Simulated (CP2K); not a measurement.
# C2H8OSSn (SMILES CS[CH2][SnH2][OH]), step by step

We compute a structure relaxation (singlet C2H8OSSn, GFN0-xTB), then energy and gradient (doublet C2H8OSSn+, GFN0-xTB), then a geometry optimisation (doublet C2H8OSSn+, GFN0-xTB), then energy and forces (singlet C2H8OSSn, GFN0-xTB) of C2H8OSSn. 

Program for the calculation: CP2K 2026.2.

3 further runs of the same task are left out: 1 that didn't finish, 2 set aside as unsound or not needed.

**1. The structure to begin with**

The species is C2H8OSSn (13 atoms), meant as a singlet with charge 0. As SMILES, `CS[CH2][SnH2][OH]`. The shape comes from a force field and isn't a relaxed structure. This is one conformer, not always the lowest. The run starts from this shape.

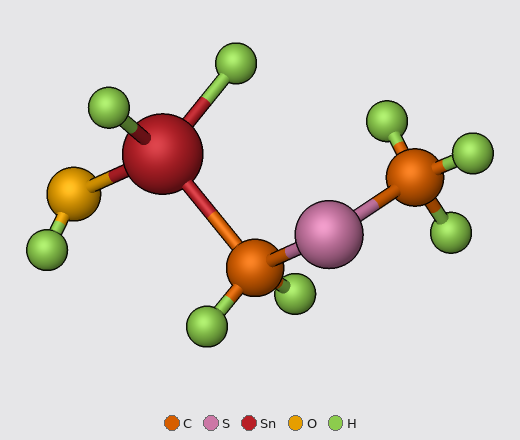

Viewed from a chosen angle; carbon orange, sulfur pink, tin red, oxygen amber, hydrogen green.

**2. A geometry optimisation at GFN0-xTB (run 1)**

File molecule.inp:

```
&GLOBAL
    PROJECT_NAME molecule
    RUN_TYPE GEO_OPT
    PRINT_LEVEL LOW
&END

&FORCE_EVAL
    METHOD QS
    &DFT
        &QS
            METHOD XTB
            EPS_DEFAULT 1.0E-10
            &XTB
                GFN_TYPE 0
                CHECK_ATOMIC_CHARGES F
            &END
        &END
        &POISSON
            PERIODIC NONE
            POISSON_SOLVER ANALYTIC
        &END
        &SCF
            SCF_GUESS ATOMIC
            EPS_SCF 1.0E-07
            MAX_SCF 150
            ADDED_MOS 8
            &DIAGONALIZATION
                ALGORITHM STANDARD
            &END
            &MIXING
                METHOD DIRECT_P_MIXING
                ALPHA 0.4
            &END
            &SMEAR ON
                METHOD FERMI_DIRAC
                ELECTRONIC_TEMPERATURE [K] 300
            &END
        &END
        &PRINT
            &MOMENTS
                PERIODIC F
                REFERENCE COM
                MAX_MOMENT 1
            &END
            &MULLIKEN OFF
            &END
            &HIRSHFELD OFF
            &END
        &END
    &END
    &SUBSYS
        &CELL
            ABC 21.2 19.4 20.2
            PERIODIC NONE
        &END
        &COORD
            C     -1.869400     0.544900     1.102900
            S     -0.224300     0.929800     1.657000
            C      0.504300     0.881700    -0.014100
            Sn     1.005600    -1.141300    -0.573000
            O      1.965700    -1.174700    -2.277500
            H     -2.262300     1.409200     0.406000
            H     -1.935500    -0.387000     0.576400
            H     -2.553500     0.574700     1.964600
            H      1.508800     1.438000     0.078400
            H     -0.108300     1.372000    -0.732900
            H      1.856700    -1.928200     0.711100
            H     -0.552100    -2.010600    -0.783700
            H      2.684600    -0.543300    -2.100400
        &END
        &TOPOLOGY
            &CENTER_COORDINATES
            &END
        &END
    &END
&END

&MOTION
    &GEO_OPT
        OPTIMIZER BFGS
        MAX_ITER 100
        MAX_FORCE 4.5E-04
        RMS_FORCE 3.0E-04
    &END
    &PRINT
        &TRAJECTORY
            &EACH
                GEO_OPT 1
            &END
        &END
        &FORCES ON
            &EACH
                GEO_OPT 1
            &END
        &END
        &RESTART OFF
        &END
        &RESTART_HISTORY OFF
        &END
    &END
&END
```

Launch:

```
$ OMP_NUM_THREADS=1 cp2k.psmp -i molecule.inp -o molecule.out
```

Log:

```text
CP2K| version string:                                       CP2K version 2026.2
 CP2K| Input file name                                              molecule.inp

 GLOBAL| Basis set file name                                           BASIS_SET
 GLOBAL| Potential file name                                           POTENTIAL
 GLOBAL| Coordinate file name                                      __STD_INPUT__
 GLOBAL| Method name                                                        CP2K
 GLOBAL| Project name                                                   molecule
 GLOBAL| Run type                                                        GEO_OPT
 GLOBAL| FFT library                                                       FFTW3
 GLOBAL| Diagonalization library                                       ScaLAPACK
 GLOBAL| Global print level                                                  LOW
 GLOBAL| Total number of message passing processes                             1
 GLOBAL| Number of threads for this process                                    1
 GLOBAL| CPU model name                                                  UNKNOWN

 GENERATE|  Preliminary Number of Bonds generated:                             0
 GENERATE|  Achieved consistency in connectivity generation.

 TOTAL NUMBERS AND MAXIMUM NUMBERS

  Total number of            - Atomic kinds:                                   5
                             - Atoms:                                         13
                             - Shell sets:                                    28
                             - Shells:                                        28
                             - Primitive Cartesian functions:                200
                             - Cartesian basis functions:                     48
                             - Spherical basis functions:                     46

  Maximum angular momentum of the orbital basis functions:                     2
                        added MOs                                         8    0
                        --------------------------------------------------------
                        Smear method:                                FERMI_DIRAC
                        Electronic temperature [K]:                        300.0
                        Electronic temperature [a.u.]:                  9.50E-04
                        Accuracy threshold:                             1.00E-10
                        --------------------------------------------------------
                        No outer SCF

 BFGS| Use rational function optimization for step estimation:                NO
 BFGS| Use model Hessian for initial guess:                                  YES
 BFGS| Restart Hessian:                                                       NO
 BFGS| Trust radius:                                                       0.472

 *******************************************************************************
 ***                     STARTING GEOMETRY OPTIMIZATION                      ***
 ***                                   BFGS                                  ***
 *******************************************************************************
 EEQ| Molecular solver time[s]                                             0.000

 Extrapolation method: initial_guess

 Number of electrons:                                                         32
 Number of occupied orbitals:                                                 16
 Number of molecular orbitals:                                                24

 Number of orbital functions:                                                 46
 Number of independent orbital functions:                                     46

 Diagonalization                       Time:      0.00            -17.5451855254
  Core Hamiltonian energy:                                    -17.60806854542667
  Repulsive potential energy:                                   0.13063869093934
  SRB Correction energy:                                       -0.00000000000000
  Charge equilibration energy:                                 -0.06392933681032
  Dispersion energy:                                           -0.00382633406275
  Electronic entropic energy:                                  -0.00000000000000
  Fermi energy:                                                -0.27619543494941

  Total energy:                                               -17.54518552536041

 TB_DIPOLE| Dipole type                                             non-periodic
 TB_DIPOLE| Ref. Point [Bohr]      21.10329334      17.85071584      19.01953816
 TB_DIPOLE| Moment [a.u.]          -0.04573996       0.38529273      -0.07355535
 TB_DIPOLE| Moment [Debye]         -0.11625936       0.97931635      -0.18695904
 TB_DIPOLE| Derivative [a.u.]       0.00000000       0.00000000       0.00000000
 EEQ| Molecular solver time[s]                                             0.000
 EEQ| Molecular solver time[s]                                             0.000

 ENERGY| Total FORCE_EVAL ( QS ) energy [hartree]            -17.545185525360406

 OPT| **************************************************************************
 OPT| Step number                                                              0
 OPT| Optimization method                                                   BFGS
 OPT| Total energy [hartree]                                      -17.5451855254
 OPT| Used time [s]                                                        0.009
 OPT| **************************************************************************
 OPT| Estimated peak process memory [MiB]                                    142

[... 26 lines left out ...]
 TB_DIPOLE| Ref. Point [Bohr]      21.02708815      17.81991799      19.02241168
[... 61 lines left out ...]
  Total energy:                                               -17.55800493183271
[... 61 lines left out ...]
  Electronic entropic energy:                                  -0.00000000000000
[... 62 lines left out ...]
  Charge equilibration energy:                                 -0.06719315507273
[... 62 lines left out ...]
  Repulsive potential energy:                                   0.14332430967187
[... 44 lines left out ...]
 OPT| RMS gradient is converged                                               NO
[... 60 lines left out ...]
 OPT| Maximum gradient is converged                                           NO
[... 60 lines left out ...]
 OPT| RMS step size is converged                                              NO
[... 60 lines left out ...]
 OPT| Maximum step size is converged                                          NO
[... 53 lines left out ...]
 OPT| Total energy [hartree]                                      -17.5607721894
[... 54 lines left out ...]
 TB_DIPOLE| Moment [Debye]         -0.81444964       1.41356963      -0.01517731
[... 62 lines left out ...]
 TB_DIPOLE| Ref. Point [Bohr]      21.05969137      17.93338122      19.04101355
[... 61 lines left out ...]
  Total energy:                                               -17.56083062141825
[... 61 lines left out ...]
  Electronic entropic energy:                                  -0.00000000000000
[... 62 lines left out ...]
  Charge equilibration energy:                                 -0.06761712087910
[... 62 lines left out ...]
  Repulsive potential energy:                                   0.14486672614633
[... 44 lines left out ...]
 OPT| RMS gradient is converged                                              YES
[... 60 lines left out ...]
 OPT| Maximum gradient is converged                                           NO
[... 60 lines left out ...]
 OPT| RMS step size is converged                                              NO
[... 60 lines left out ...]
 OPT| Maximum step size is converged                                          NO
[... 53 lines left out ...]
 OPT| Total energy [hartree]                                      -17.5608978969
[... 54 lines left out ...]
 TB_DIPOLE| Moment [Debye]         -0.72740819       1.41039386      -0.02720390
[... 71 lines left out ...]
 OPT| RMS step size is converged                                              NO
[... 60 lines left out ...]
 OPT| Maximum step size is converged                                          NO
[... 53 lines left out ...]
 OPT| Total energy [hartree]                                      -17.5611787936
[... 54 lines left out ...]
 TB_DIPOLE| Moment [Debye]         -0.72602095       1.11522368       0.05384058
[... 62 lines left out ...]
 TB_DIPOLE| Ref. Point [Bohr]      20.95075192      18.05779791      18.94424357
[... 61 lines left out ...]
  Total energy:                                               -17.56123106757667
[... 61 lines left out ...]
  Electronic entropic energy:                                  -0.00000000000000
[... 62 lines left out ...]
  Charge equilibration energy:                                 -0.06754581302654
[... 62 lines left out ...]
  Repulsive potential energy:                                   0.14492132714928
[... 44 lines left out ...]
 OPT| RMS gradient is converged                                              YES
[... 60 lines left out ...]
 OPT| Maximum gradient is converged                                           NO
[... 60 lines left out ...]
 OPT| RMS step size is converged                                              NO
[... 60 lines left out ...]
 OPT| Maximum step size is converged                                          NO
[... 53 lines left out ...]
 OPT| Total energy [hartree]                                      -17.5613552674
[... 54 lines left out ...]
 TB_DIPOLE| Moment [Debye]         -0.88288273       0.98248727       0.16844297
[... 62 lines left out ...]
 TB_DIPOLE| Ref. Point [Bohr]      20.91939258      18.09236257      18.87917681
[... 61 lines left out ...]
  Total energy:                                               -17.56139214651762
[... 61 lines left out ...]
  Electronic entropic energy:                                  -0.00000000000000
[... 62 lines left out ...]
  Charge equilibration energy:                                 -0.06730121933833
[... 62 lines left out ...]
  Repulsive potential energy:                                   0.14475906960805
[... 44 lines left out ...]
 OPT| RMS gradient is converged                                              YES
[... 18 lines left out ...]
  Core Hamiltonian energy:                                    -17.63504742690765
  Repulsive potential energy:                                   0.14479514507444
  SRB Correction energy:                                       -0.00000000000000
  Charge equilibration energy:                                 -0.06733338745779
  Dispersion energy:                                           -0.00380962888561
  Electronic entropic energy:                                  -0.00000000000000
  Fermi energy:                                                -0.27563909952914

  Total energy:                                               -17.56139529817662

 TB_DIPOLE| Dipole type                                             non-periodic
 TB_DIPOLE| Ref. Point [Bohr]      20.92133407      18.09245165      18.87592091
 TB_DIPOLE| Moment [a.u.]          -0.35363340       0.36670428       0.08183893
 TB_DIPOLE| Moment [Debye]         -0.89884636       0.93206922       0.20801379
 TB_DIPOLE| Derivative [a.u.]       0.00000000       0.00000000       0.00000000
 EEQ| Molecular solver time[s]                                             0.000
 EEQ| Molecular solver time[s]                                             0.000

 ENERGY| Total FORCE_EVAL ( QS ) energy [hartree]            -17.561395298176617

 OPT| **************************************************************************
 OPT| Step number                                                             65
 OPT| Optimization method                                                   BFGS
 OPT| Total energy [hartree]                                      -17.5613952982
 OPT| Effective energy change [hartree]                            -0.0000001886
 OPT| Predicted energy change [hartree]                            -0.0000001185
 OPT| Scaling factor                                                0.0000000000
 OPT| Step size                                                     0.0023750722
 OPT| Trust radius                                                  0.4724315332
 OPT| Decrease in energy                                                     YES
 OPT| Used time [s]                                                        0.010
 OPT|
 OPT| Maximum step size                                             0.0023750722
 OPT| Convergence limit for maximum step size                       0.0030000000
 OPT| Maximum step size is converged                                         YES
 OPT|
 OPT| RMS step size                                                 0.0010823468
 OPT| Convergence limit for RMS step size                           0.0015000000
 OPT| RMS step size is converged                                             YES
 OPT|
 OPT| Maximum gradient                                              0.0000882966
 OPT| Convergence limit for maximum gradient                        0.0004500000
 OPT| Maximum gradient is converged                                          YES
 OPT|
 OPT| RMS gradient                                                  0.0000324614
 OPT| Convergence limit for RMS gradient                            0.0003000000
 OPT| RMS gradient is converged                                              YES
 OPT| **************************************************************************
 OPT| Estimated peak process memory after this step [MiB]                    142

 *******************************************************************************
 ***                    GEOMETRY OPTIMIZATION COMPLETED                      ***
 *******************************************************************************

 write_final_structure: Optimization converged, writing XYZ file gladly:
  molecule-FINAL-1_65.xyz

 write_final_structure: Optimization converged, writing CIF file gladly:
  molecule-FINAL-1_65.cif

 write_final_structure: Done!

                    Reevaluating energy at the minimum
 EEQ| Molecular solver time[s]                                             0.000

 Extrapolation method: ASPC

 Number of electrons:                                                         32
 Number of occupied orbitals:                                                 16
 Number of molecular orbitals:                                                24

 Number of orbital functions:                                                 46
 Number of independent orbital functions:                                     46

 Diagonalization                       Time:      0.00            -17.5613952982
  Core Hamiltonian energy:                                    -17.63504742690765
  Repulsive potential energy:                                   0.14479514507444
  SRB Correction energy:                                       -0.00000000000000
  Charge equilibration energy:                                 -0.06733338745779
  Dispersion energy:                                           -0.00380962888561
  Electronic entropic energy:                                  -0.00000000000000
  Fermi energy:                                                -0.27563909952914

  Total energy:                                               -17.56139529817662

 TB_DIPOLE| Dipole type                                             non-periodic
 TB_DIPOLE| Ref. Point [Bohr]      20.92133407      18.09245165      18.87592091
 TB_DIPOLE| Moment [a.u.]          -0.35363340       0.36670428       0.08183893
 TB_DIPOLE| Moment [Debye]         -0.89884636       0.93206922       0.20801379
 TB_DIPOLE| Derivative [a.u.]       0.00000000       0.00000000       0.00000000

 ENERGY| Total FORCE_EVAL ( QS ) energy [hartree]            -17.561395298176617

 MEMORY| Estimated peak process memory [MiB]                                 142

 -------------------------------------------------------------------------------
 -                                                                             -
 -                                T I M I N G                                  -
 -                                                                             -
 -------------------------------------------------------------------------------
 SUBROUTINE                       CALLS  ASD         SELF TIME        TOTAL TIME
                                MAXIMUM       AVERAGE  MAXIMUM  AVERAGE  MAXIMUM
 CP2K                                 1  1.0    0.002    0.002    0.684    0.684
 cp_geo_opt                           1  2.0    0.000    0.000    0.672    0.672
 geoopt_bfgs                          1  3.0    0.009    0.009    0.672    0.672
 cp_eval_at                          67  4.0    0.006    0.006    0.616    0.616
 qs_forces                           66  5.0    0.004    0.004    0.603    0.603
 qs_energies                         67  6.0    0.002    0.002    0.455    0.455
 build_gfn0_xtb_matrices            133  7.0    0.223    0.223    0.253    0.253
 init_scf_run                        67  7.0    0.001    0.001    0.196    0.196
 scf_env_initial_rho_setup           67  8.0    0.001    0.001    0.183    0.183
 wfi_extrapolate                     67  9.0    0.002    0.002    0.182    0.182
 dbcsr_multiply_generic             520 11.9    0.009    0.009    0.149    0.149
 qs_energies_init_hamiltonians       67  7.0    0.000    0.000    0.138    0.138
 cp_dbcsr_sm_fm_multiply            320 10.4    0.002    0.002    0.121    0.121
 cp_dbcsr_plus_fm_fm_t              200 10.0    0.001    0.001    0.099    0.099
 do_nonscf                           67  7.0    0.004    0.004    0.076    0.076
 -------------------------------------------------------------------------------

 -------------------------------------------------------------------------------
```

Run time: 0.86 s. Hardware: 1 thread of Arm Neoverse V2, shared host.

Step by step:

| step | energy from the first frame kept (eV) | largest force (eV/Å) |
| --- | --- | --- |
| 1 | 0.0000 | 1.0440 |
| 4 | -0.1118 | 0.2765 |
| 7 | -0.1374 | 0.0807 |
| 10 | -0.1411 | 0.0537 |
| 13 | -0.1426 | 0.0397 |
| 16 | -0.1432 | 0.0268 |
| 19 | -0.1440 | 0.0541 |
| 22 | -0.1451 | 0.0323 |
| 25 | -0.1455 | 0.0227 |
| 28 | -0.1459 | 0.0212 |
| 31 | -0.1466 | 0.0255 |
| 34 | -0.1473 | 0.0331 |
| 37 | -0.1480 | 0.0527 |
| 40 | -0.1487 | 0.0197 |
| 43 | -0.1491 | 0.0345 |
| 46 | -0.1501 | 0.0784 |
| 49 | -0.1520 | 0.0523 |
| 52 | -0.1536 | 0.0672 |
| 55 | -0.1557 | 0.1116 |
| 58 | -0.1564 | 0.1044 |
| 61 | -0.1574 | 0.0248 |
| 64 | -0.1575 | 0.0067 |
| 66 | -0.1575 | 0.0047 |

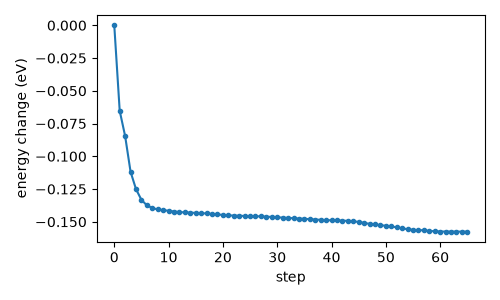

Energy along the run.

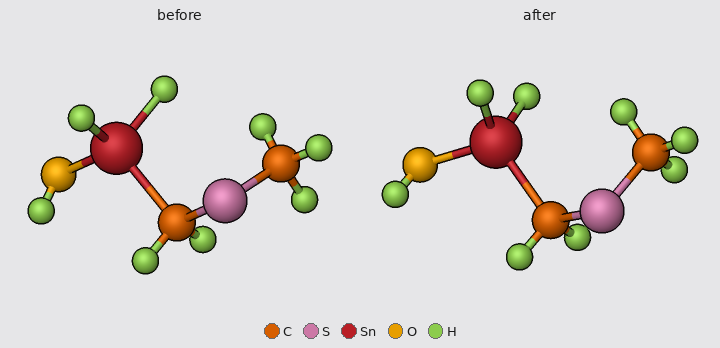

Before and after, at one scale.

After the run. Bond lengths: C1–S2 1.808 Å, S2–C3 1.824 Å, C3–Sn4 2.165 Å, Sn4–O5 1.941 Å, C1–H6 1.092 Å, C1–H7 1.097 Å, C1–H8 1.091 Å, C3–H9 1.096 Å, C3–H10 1.095 Å, Sn4–H11 1.692 Å, Sn4–H12 1.685 Å, O5–H13 0.957 Å. Some angles: C1–S2–C3 97.7°, S2–C3–Sn4 118.2°, C3–Sn4–O5 113.5°, S2–C1–H6 110.5°, S2–C1–H7 110.0°, S2–C1–H8 107.3°, S2–C3–H9 104.2°, S2–C3–H10 108.4°, Sn4–C3–H9 108.0°, Sn4–C3–H10 110.3°.

(Continued in part 2 of 4.)
